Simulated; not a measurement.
**The 1T-PtSSe bilayer (AA) between two gates**

How do the bands of the 1T-PtSSe bilayer (AA) follow a displacement field between two gates?

Program: an electronic-structure code. Level of theory: plane-wave DFT, PBE-D3(BJ), built-in PAW. Results are calculated unless marked as measured.

## 1. Set-up

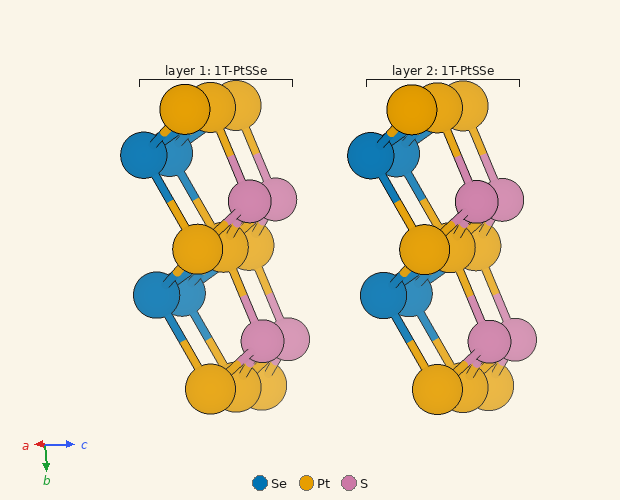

Start, viewed from the side, with the c axis across the page; selenium blue, platinum orange, sulfur pink. 2×2×1 cells are drawn. Some periodic images of atoms are drawn too.

The cell holds 6 atoms: 2 Se, 2 Pt and 2 S. Its edges and angles: a = 3.660 Å, b = 3.660 Å, c = 45.595 Å, α = 90.0°, β = 90.0°, γ = 120.0°. Regions: layer 1: 1T-PtSSe, 3 atoms (1 Se, 1 Pt and 1 S); layer 2: 1T-PtSSe, 3 atoms (1 Se, 1 Pt and 1 S). Vacuum lies along c.

## 2. Relaxing the slab

The starting cell is a guess, so the in-plane lattice and the atoms are relaxed first, with the slab cut off from its images along the normal.

The input, input.yaml:

```yaml
crystal:
  lattice:
    - [3.66, 0.0, 0.0]
    - [-1.83, 3.1696529779, 0.0]
    - [0.0, 0.0, 45.5948152947]
  atoms:
    - { symbol: Se, position: [0.6666666667, 0.3333333333, 0.4200038947] }
    - { symbol: Pt, position: [0.0, 0.0, 0.4469363529] }
    - { symbol: S, position: [0.3333333333, 0.6666666667, 0.4665532147] }
    - { symbol: Se, position: [0.6666666667, 0.3333333333, 0.5334467853] }
    - { symbol: Pt, position: [0.0, 0.0, 0.5603792435] }
    - { symbol: S, position: [0.3333333333, 0.6666666667, 0.5799961053] }
  periodic: [true, true, false]
kpoints:
  mp_grid: { grid: [12, 12, 1] }
hamiltonian:
  xc: pbe
  dispersion: d3bj
scf:
  occupations: { method: fermi_dirac, width: 0.05 }
  convergence: { dr2_threshold: 1.0e-09 }
relax:
  f_tol: 0.004
  max_steps: 90
  cell: {}
output:
  write_potential: true
  write_density: true
  volumetric_format: npy
```

The run is started by

```console
$ dft run input.yaml --threads 4 --pin off --max-ram 8192MiB --backend cpu --events-out ev --progress --plain --runs-dir out
```

Numbers of over 12 decimals in the logs are rounded to 6 here.

The program printed:

```text
Warning: relax.cell: scf.convergence.dr2_threshold = 1e-9 eV is looser than the 2.00594672303e-10 eV advised for a relaxation that steers and ends on the stress (1e-10 eV for each atom of the cell: 6, times the square of relax.cell.stress_2d_tol = 0.05 N/m over 17.3 Å (the atoms' height at the walk's start and 5 Å past either face), 2.891e-2 GPa, over a crystal's default 0.05). What an SCF threshold leaves in a stress goes as its square root, and in the free energy as the threshold itself, and one threshold admits the most on a small cell: [figures from the program's tests cut] Set scf.convergence.dr2_threshold to 2.00594672303e-10 eV or tighter. [rest of the remark cut]
Engine: dft, aarch64-unknown-linux-gnu
Pseudopotentials: kind: paw
Pseudopotential: Se, paw, valence charge 16, recommended cutoff 420 eV (normal), Se.paw
Pseudopotential: Pt, paw, valence charge 18, recommended cutoff 420 eV (normal), Pt.paw
Pseudopotential: S, paw, valence charge 6, recommended cutoff 420 eV (normal), S.paw
Functional definition: PBE
  parameter kappa = 0.804
  parameter beta = 0.066725
  exchange = pbe_x(kappa = kappa, mu = beta*pi^2/3)
  correlation = pbe_c(beta = beta)
Crystal: 6 atoms, lattice volume = 528.942 Å³
Basis set: ecut = 420 eV, 10257 PW (Γ), exchange–correlation on 50×50×640 points (8 copies of the dense FFT grid, shifted against one another)
Bands: 48, of which v1, the nominal top of the filled ones, is band 40 counted from 1 (39 counted from 0)
Symmetry: 6 space group operations
Space group: P3m1 (ITA 156), of the structure as read, at distance tolerance 8.1e-5 Å
k-points: 19 of 144 (time reversal used)
Non-local potential: Se, projectors of the file, l = 0: 2, l = 1: 2, l = 2: 3, l = 3: 1
Non-local potential: Pt, projectors of the file, l = 0: 3, l = 1: 2, l = 2: 2, l = 3: 1
Non-local potential: S, projectors of the file, l = 0: 2, l = 1: 2, l = 2: 2
PAW form: soft (Blöchl's): semilocal exchange-correlation on the pseudo side does not see the compensation charge
PAW one-centre angular grid: Se, 590 points (default); XC on 64 Gauss nodes
PAW one-centre angular grid: Pt, 590 points (default); XC on 64 Gauss nodes
PAW one-centre angular grid: S, 110 points (default); XC on 64 Gauss nodes
Initial density: superposition of atomic densities (neutral atoms: chi_scale 0, normalization atom), corrected by the library's trained network
Initial wavefunctions: pseudopotential atomic-orbital guess
Functional: x = pbe(κ = 0.804, μ = 0.219515), c = pbe(β = 0.066725)
SCF iter   1: F=—  HF=-37791.367438 eV  |F-HF|=—  |Δ(HF+E_count)|=         —  Δρ=2.41e-3  dr2=1.57e-1  ethr=1.77e-3  ⟨swp⟩=17.5  Hψ=6357  notcnv=0
preconditioner: auto → Resta (q_TF=auto, 1.991 Å⁻¹)  ε∞=2.2  [insulator: Δε(μ)=0.817 eV  Ē_g=9.759 eV  σ=0.050 eV  W_gap=1.00  n_scr=46 (ndim 8)  ℏωp=10.7 eV  f_vac=0.763  D(μ)=0.00/eV (n_scr^D=0)  ε∞_Penn≈2.2  vacuum switching on, ρ_ref=6.9e-3 e/Å³]
SCF iter   2: F=—  HF=-37791.387200 eV  |F-HF|=—  |Δ(HF+E_count)|=   1.98e-2  Δρ=2.70e-3  dr2=7.36e-1  ethr=1.96e-4  ⟨swp⟩=5.3  Hψ=2216  notcnv=0  defer=32  recentre
preconditioner: auto → LDOS  [insulator: Δε(μ)=0.152 eV  Ē_g=9.623 eV  σ=0.050 eV  W_gap=0.60  n_scr=46 (ndim 8)  ℏωp=10.7 eV  f_vac=0.763  D(μ)=0.73/eV (n_scr^D=6)  ε∞_Penn≈2.2  β→1.0]
SCF iter   3: F=—  HF=-37791.357456 eV  |F-HF|=—  |Δ(HF+E_count)|=   2.97e-2  Δρ=1.59e-3  dr2=7.00e-2  ethr=1.96e-4  ⟨swp⟩=5.0  Hψ=1808  notcnv=0  defer=32
SCF iter   4: F=—  HF=-37791.351149 eV  |F-HF|=—  |Δ(HF+E_count)|=   6.31e-3  Δρ=6.09e-4  dr2=1.36e-2  ethr=8.75e-5  ⟨swp⟩=3.0  Hψ=1437  notcnv=0  defer=33
SCF iter   5: F=—  HF=-37791.350021 eV  |F-HF|=—  |Δ(HF+E_count)|=   1.13e-3  Δρ=2.79e-4  dr2=1.25e-3  ethr=1.70e-5  ⟨swp⟩=2.8  Hψ=1471  notcnv=0  defer=33
SCF iter   6: F=—  HF=-37791.350082 eV  |F-HF|=—  |Δ(HF+E_count)|=   6.11e-5  Δρ=1.21e-4  dr2=1.74e-4  ethr=1.56e-6  ⟨swp⟩=3.1  Hψ=1648  notcnv=0  defer=33
SCF iter   7: F=—  HF=-37791.350085 eV  |F-HF|=—  |Δ(HF+E_count)|=   2.90e-6  Δρ=4.40e-5  dr2=2.29e-5  ethr=2.17e-7  ⟨swp⟩=3.0  Hψ=1715  notcnv=0  defer=33
SCF iter   8: F=—  HF=-37791.350026 eV  |F-HF|=—  |Δ(HF+E_count)|=   5.92e-5  Δρ=1.74e-5  dr2=2.04e-6  ethr=2.86e-8  ⟨swp⟩=3.0  Hψ=1610  notcnv=0  defer=33
SCF iter   9: F=—  HF=-37791.350175 eV  |F-HF|=—  |Δ(HF+E_count)|=   1.49e-4  Δρ=5.08e-6  dr2=3.80e-7  ethr=2.55e-9  ⟨swp⟩=3.1  Hψ=1814  notcnv=0  defer=33
SCF iter  10: F=—  HF=-37791.350175 eV  |F-HF|=—  |Δ(HF+E_count)|=   1.48e-8  Δρ=2.15e-6  dr2=4.16e-8  ethr=4.75e-10  ⟨swp⟩=3.1  Hψ=1629  notcnv=0  defer=33
SCF iter  11: F=—  HF=-37791.350175 eV  |F-HF|=—  |Δ(HF+E_count)|=   7.00e-9  Δρ=6.25e-7  dr2=2.94e-9  ethr=5.20e-11  ⟨swp⟩=3.1  Hψ=1819  notcnv=0  defer=33
SCF iter  12: F=-37791.350175 eV  HF=-37791.350175 eV  |F-HF|=1.38e-9  |Δ(HF+E_count)|=   5.50e-9  Δρ=2.01e-7  dr2=5.88e-10  ethr=1.25e-12  ⟨swp⟩=12.2  Hψ=7253  notcnv=0
SCF 1 converged in 12 iterations: F = -37791.350175 eV  dr2 = 5.88e-10
  greatest PAW one-centre occupation: 1.000 electrons in one spin orbital (limit 2), on the Pt atom at site 4 (counted from 0), in its partial waves of l = 0
relax step   1: F+E_penalty+E_count = -37791.35017510 eV  Δ(F+E_penalty+E_count) = +0.000e0 eV  max|allowed force component| = 3.574e0 eV/Å  Δτ_max = 0.0000 Å  P = +15.719 N/m  Ω = 528.942 Å³  fix = [c, alpha, beta]  reactions: c +0.000 N/m  (12 SCF iters, accepted)
Crystal: 6 atoms, lattice volume = 533.542 Å³
Basis set: ecut = 420 eV, 10425 PW (Γ), exchange–correlation on 50×50×640 points (8 copies of the dense FFT grid, shifted against one another)
Initial density: handed on by an earlier stage of this run
Initial wavefunctions: those handed on with the density
iter 1 solved again at ethr=2.48e-4 eV; its pass at ethr=3.10e-3 eV (dr2=1.98e-1 eV) is discarded
SCF iter   1: F=—  HF=-37792.566880 eV  |F-HF|=—  |Δ(HF+E_count)|=         —  Δρ=7.69e-3  dr2=2.02e-1  ethr=2.48e-4  ⟨swp⟩=3.3  Hψ=5945  notcnv=0
preconditioner: auto → Resta (q_TF=auto, 1.989 Å⁻¹)  ε∞=2.4  [insulator: Δε(μ)=0.512 eV  Ē_g=9.123 eV  σ=0.050 eV  W_gap=0.99  n_scr=46 (ndim 8)  ℏωp=10.7 eV  f_vac=0.756  D(μ)=0.02/eV (n_scr^D=0)  ε∞_Penn≈2.4  vacuum switching on, ρ_ref=6.0e-3 e/Å³]
SCF iter   2: F=—  HF=-37792.565346 eV  |F-HF|=—  |Δ(HF+E_count)|=   1.53e-3  Δρ=4.57e-3  dr2=4.28e-1  ethr=2.48e-4  ⟨swp⟩=4.6  Hψ=2126  notcnv=0  defer=18
SCF iter   3: F=—  HF=-37792.549117 eV  |F-HF|=—  |Δ(HF+E_count)|=   1.62e-2  Δρ=3.41e-3  dr2=2.43e-1  ethr=2.48e-4  ⟨swp⟩=4.3  Hψ=1707  notcnv=0  defer=29
[...]
SCF iter   9: F=—  HF=-37792.616723 eV  |F-HF|=—  |Δ(HF+E_count)|=   8.15e-6  Δρ=4.11e-5  dr2=2.17e-5  ethr=9.57e-8  ⟨swp⟩=2.4  Hψ=1194  notcnv=0  defer=30
SCF iter  10: F=—  HF=-37792.616720 eV  |F-HF|=—  |Δ(HF+E_count)|=   2.46e-6  Δρ=8.71e-6  dr2=5.42e-7  ethr=2.71e-8  ⟨swp⟩=2.8  Hψ=1444  notcnv=0  defer=30
SCF iter  11: F=—  HF=-37792.616847 eV  |F-HF|=—  |Δ(HF+E_count)|=   1.27e-4  Δρ=3.37e-6  dr2=9.81e-8  ethr=6.78e-10  ⟨swp⟩=3.4  Hψ=2045  notcnv=0  defer=30
SCF iter  12: F=—  HF=-37792.616847 eV  |F-HF|=—  |Δ(HF+E_count)|=   3.35e-8  Δρ=2.00e-6  dr2=9.53e-8  ethr=1.23e-10  ⟨swp⟩=3.7  Hψ=1948  notcnv=0  defer=31
SCF iter  13: F=—  HF=-37792.616847 eV  |F-HF|=—  |Δ(HF+E_count)|=   1.25e-8  Δρ=1.21e-6  dr2=3.36e-8  ethr=1.19e-10  ⟨swp⟩=2.5  Hψ=1121  notcnv=0  defer=31
SCF iter  14: F=—  HF=-37792.616847 eV  |F-HF|=—  |Δ(HF+E_count)|=   3.27e-9  Δρ=5.10e-7  dr2=4.54e-9  ethr=4.20e-11  ⟨swp⟩=1.9  Hψ=1167  notcnv=0  defer=31
SCF iter  15: F=-37792.616847 eV  HF=-37792.616847 eV  |F-HF|=7.28e-12  |Δ(HF+E_count)|=   1.35e-9  Δρ=2.38e-7  dr2=8.16e-10  ethr=1.25e-12  ⟨swp⟩=9.6  Hψ=6907  notcnv=0
SCF 3 converged in 15 iterations: F = -37792.616847 eV  dr2 = 8.16e-10
relax step   3: F+E_penalty+E_count = -37792.61684678 eV  Δ(F+E_penalty+E_count) = -8.173e-2 eV  max|allowed force component| = 2.100e-1 eV/Å  Δτ_max = 0.1914 Å  P = +0.326 N/m  Ω = 521.186 Å³  energy of the carried Pulay correction = +4.068e-4 eV  fix = [c, alpha, beta]  reactions: c +0.000 N/m  (15 SCF iters, accepted)
[...]
relax step   4: F+E_penalty+E_count = -37792.62056622 eV  Δ(F+E_penalty+E_count) = -3.719e-3 eV  max|allowed force component| = 8.210e-2 eV/Å  Δτ_max = 0.0215 Å  P = +0.074 N/m  Ω = 524.181 Å³  energy of the carried Pulay correction = +2.490e-4 eV  fix = [c, alpha, beta]  reactions: c +0.000 N/m  (10 SCF iters, accepted)
[...]
relax step   5: F+E_penalty+E_count = -37792.62089707 eV  Δ(F+E_penalty+E_count) = -3.308e-4 eV  max|allowed force component| = 3.201e-3 eV/Å  Δτ_max = 0.0103 Å  P = +0.003 N/m  Ω = 524.979 Å³  energy of the carried Pulay correction = +2.071e-4 eV  fix = [c, alpha, beta]  reactions: c +0.000 N/m  (10 SCF iters, accepted)
[...]
relax step   6: F+E_penalty+E_count = -37792.62091305 eV  Δ(F+E_penalty+E_count) = -1.598e-5 eV  max|allowed force component| = 2.193e-3 eV/Å  Δτ_max = 0.0062 Å  P = +0.013 N/m  Ω = 525.079 Å³  energy of the carried Pulay correction = +2.018e-4 eV  fix = [c, alpha, beta]  reactions: c +0.000 N/m  (9 SCF iters, accepted)
Initial wavefunctions: pseudopotential atomic-orbital guess (no wavefunctions were taken with the density)
iter 1 solved again at ethr=1.00e-7 eV; its pass at ethr=3.10e-3 eV (dr2=8.03e-5 eV) is discarded
SCF iter   1: F=—  HF=-37792.620538 eV  |F-HF|=—  |Δ(HF+E_count)|=         —  Δρ=6.69e-6  dr2=4.04e-8  ethr=1.00e-7  ⟨swp⟩=6.3  Hψ=10431  notcnv=0
preconditioner: auto → LDOS  [insulator: Δε(μ)=0.386 eV  Ē_g=9.137 eV  σ=0.050 eV  W_gap=0.96  n_scr=34 (ndim 8)  ℏωp=10.7 eV  f_vac=0.761  D(μ)=0.08/eV (n_scr^D=2)  ε∞_Penn≈2.4  β→1.0]
SCF iter   2: F=—  HF=-37792.620742 eV  |F-HF|=—  |Δ(HF+E_count)|=   2.04e-4  Δρ=1.63e-6  dr2=1.41e-8  ethr=5.05e-11  ⟨swp⟩=4.7  Hψ=2995  notcnv=0
SCF iter   3: F=—  HF=-37792.620742 eV  |F-HF|=—  |Δ(HF+E_count)|=   3.44e-9  Δρ=6.86e-7  dr2=8.96e-9  ethr=1.76e-11  ⟨swp⟩=3.0  Hψ=1910  notcnv=0
SCF iter   4: F=—  HF=-37792.620742 eV  |F-HF|=—  |Δ(HF+E_count)|=   1.16e-9  Δρ=3.02e-7  dr2=2.00e-9  ethr=1.12e-11  ⟨swp⟩=2.8  Hψ=1448  notcnv=0
SCF iter   5: F=-37792.620742 eV  HF=-37792.620742 eV  |F-HF|=2.62e-10  |Δ(HF+E_count)|=  2.11e-10  Δρ=1.43e-7  dr2=1.57e-10  ethr=1.25e-12  ⟨swp⟩=18.2  Hψ=7340  notcnv=0
SCF 7 converged in 5 iterations: F = -37792.620742 eV  dr2 = 1.57e-10
relax step   7: F+E_penalty+E_count = -37792.62074174 eV  Δ(F+E_penalty+E_count) = +1.713e-4 eV  max|allowed force component| = 2.161e-3 eV/Å  Δτ_max = 0.0000 Å  P = +0.007 N/m  Ω = 525.079 Å³  fix = [c, alpha, beta]  reactions: c +0.000 N/m  stress off target by 7.07e-3 N/m on what of the cell is left free  SCF on the basis re-selected at this cell (its energy is not comparable with the rows above)  (5 SCF iters)
basis re-selected at this cell: Δ(F+E_penalty+E_count) = +1.713e-4 eV, ΔP = -0.006 N/m vs the last step (what re-selecting the basis moved, of the pressure what is left beyond the Pulay correction that the steps carried, after the strain that the cell walked since its last selection, with what the two solves' SCF thresholds leave and, on support functions, any second-order correction that the steps lacked; it is no m [...]
WARN: The output density's exchange-correlation potential varies sharply where the density is thin. Do not read a vacuum level from v_tot or v_xc, or from such a field of the output density. On a cell that repeats whose density bears no net charge and no dipole along the vacuum's axis use v_es (v_loc + v_h of the components); under efield.dipole_correction with no amplitude use v_es + v_field, which holds any externa [...]
SCF converged after 5 iterations
Free energy (F): -37792.620742 eV
Harris-Foulkes:  -37792.620742 eV  (|F-HF|=2.62e-10)
Internal energy: -37792.619616 eV  (E = F + TS)
E sigma→0 (E₀):  -37792.620179 eV
Entropy (-TS):   -0.001125 eV (-0.188 meV/atom)
Fermi energy:    -4.966450 eV
--- Per-component energies (eV) ---
  E_band       = -2667.367940
  E_kinetic    = 1723.932876
  E_local      = -430973.105097  (includes V_loc(G=0)·N_el)
  E_nonlocal   = -735.385269
  E_hartree    = 214222.386445
  E_xc         = -926.156847
  E_vxc        = -976.942434  (∫ρ·V_xc dr)
  E_paw        = -23931.576182  (= ΣΔE_a)
  E_vpaw       = -150.639539  (= ΣTr[D̂ρ^β])
  E_aug_tail   = -0.000778  (compensation charges beyond the density's cutoff)
  E_ewald      = 202829.513107
  E_disp       = -2.227871  (pairwise vdW)
  E_smearing   = -0.001125  (= −TS)
  E_closure    = 0.000000  (closes the sum)
  Σ components = -37792.620742   (vs F -37792.620742, Δ=0.00e0)
--- Forces (eV/Å), atoms counted from 1 ---
  atom   1  Se    -0.00000000     0.00000000    -0.00094174
  atom   2  Pt     0.00000000    -0.00000000     0.00037703
  atom   3  S      0.00000000    -0.00000000    -0.00142015
  atom   4  Se     0.00000000     0.00000000     0.00216135
  atom   5  Pt    -0.00000000     0.00000000     0.00049795
  atom   6  S      0.00000000    -0.00000000    -0.00067112
  max |Σ_I F_I| component: 3.32e-6 eV/Å
--- 2D stress c σ (N/m, compression-positive) ---
        0.007072       0.000000       0.000000
        0.000000       0.007072       0.000000
        0.000000       0.000000       0.000000
  P = ½ c Tr σ = 0.0071 N/m
--- Band table (eV; the first three rows and the last of 19) ---
  k-point 0: bands = [... 36 lower, -6.5226, -6.0359, -6.0359, -5.4026, -3.3573, -3.3573, -2.7025, -2.7025, ... 4 higher]
  k-point 1: bands = [... 36 lower, -6.4994, -6.0119, -5.9614, -5.1769, -3.7639, -3.4857, -3.1437, -2.7940, ... 4 higher]
  k-point 2: bands = [... 36 lower, -6.5294, -6.0287, -5.9228, -5.4190, -4.2066, -3.7533, -3.7160, -2.9732, ... 4 higher]
  k-point 18: bands = [... 36 lower, -7.3308, -7.1859, -6.8543, -6.5172, -4.7909, -4.2587, -3.5556, -3.2202, ... 4 higher]
  the weakly bound empty levels are not read free of the cell's end (no_gap_told)
--- Relaxed structure (6 steps of the walk, 6 accepted, 1 SCFs on fresh bases) ---
  F+E_penalty+E_count = -37792.62074174 eV   max|allowed force component| = 2.161e-3 eV/Å   (the final SCF, on the basis selected at the relaxed cell)
  cell:  # Å, volume = 525.0794 Å³
    - [3.646611, 0.0, 0.0]
    - [-1.823305, 3.158058, 0.0]
    - [0.0, 0.0, 45.5948152947]
  atoms:
    - { symbol: Se, position: [0.666667, 0.333333, 0.419574] }
    - { symbol: Pt, position: [0, 0, 0.449210] }
    - { symbol: S, position: [0.333333, 0.666667, 0.475292] }
    - { symbol: Se, position: [0.666667, 0.333333, 0.526306] }
    - { symbol: Pt, position: [0, 0, 0.555131] }
    - { symbol: S, position: [0.333333, 0.666667, 0.581803] }
```

It took 2 min on 4 threads of Arm Neoverse V1, shared host; peak memory 1.1 GiB; 7.8 min of CPU time.

The steps of the relaxation:

```csv
step,energy less that of the first step (eV),largest force component (eV/Å),volume (Å³)
1,0.0000,3.5743,528.94
2,-1.1849,0.6950,533.54
3,-1.2667,0.2100,521.19
4,-1.2704,0.0821,524.18
5,-1.2707,0.0032,524.98
6,-1.2707,0.0022,525.08
7*,-1.2706,0.0022,525.08
```

Relaxation steps marked * repeat the geometry before them on a plane-wave basis chosen anew for their cell, so energy and pressure can jump there.

Forces are held to the 6 operations that the run works with; a distortion that breaks them can't arise in this run.

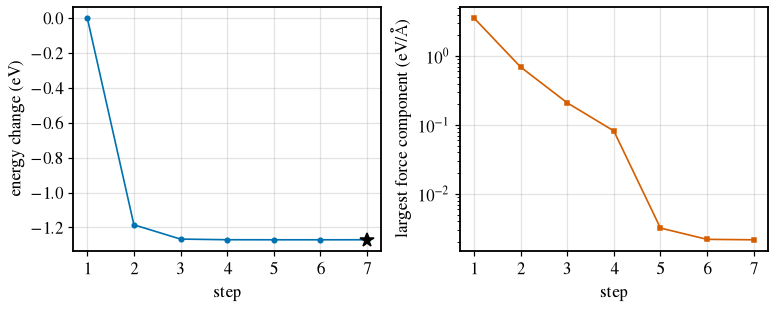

Energy and largest force along the relaxation. Stars mark steps on a basis chosen anew.

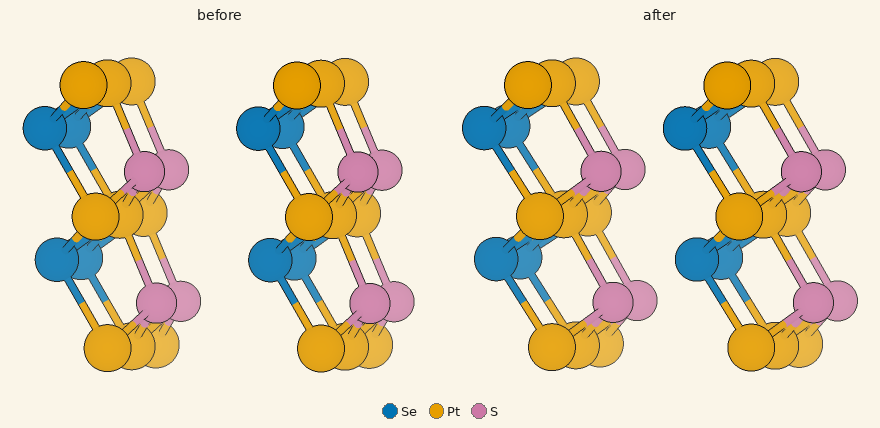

The structure before and after the relaxation, drawn at the same scale.

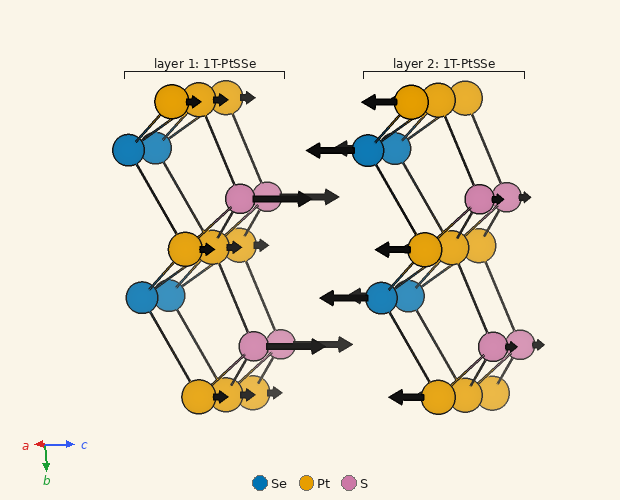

Displacements in the relaxation, exaggerated, measured against the changing cell; the longest in the cell stands for 0.40 Å. 2×2×1 cells are drawn. Some periodic images of atoms are drawn too.

```csv
cell as run,before,after,change
a (Å),3.660,3.647,-0.4 %
b (Å),3.660,3.647,-0.4 %
```

The atoms that moved most (Å, along periodic axes as changes of fractional coordinates times the final cell, across vacuum about the mean position):

```csv
atom,dx,dy,dz,length
S3,0.000,0.000,0.398,0.398
Se4,0.000,0.000,-0.326,0.326
Pt5,0.000,0.000,-0.239,0.239
Pt2,0.000,0.000,0.104,0.104
S6,0.000,0.000,0.082,0.082
Se1,0.000,0.000,-0.020,0.020
```

The relaxed structure:

```xyz
6
Lattice="3.6466 0.0000 0.0000 -1.8233 3.1581 0.0000 0.0000 0.0000 45.5948" Properties=species:S:1:pos:R:3
Se    1.8233    1.0527   19.1304
Pt    0.0000    0.0000   20.4817
S     0.0000    2.1054   21.6708
Se    1.8233    1.0527   23.9968
Pt    0.0000    0.0000   25.3111
S     0.0000    2.1054   26.5272
```

Numbers from this step:

| Item | Value |
| --- | --- |
| energy at zero smearing | -37792.6202 eV |

The lattice constant a goes from 3.660 to 3.647 Å.

(Continued in part 2 of 3.)

[Logs are printed without paths, hosts, clocks, repeated set-up lines and the standing remarks that a program may print on its own settings, such as how far it seeks lower states.]

[Hosts, paths, dates, database ids (printed as entryN), source tags and the programs' standing remarks are cut or masked in the printed files.]

[Maps of the electrostatic potential energy from the program leave out the sawtooth potential of an applied field or a dipole correction, so their vacuum need not be flat; planar profiles and work functions include it.]
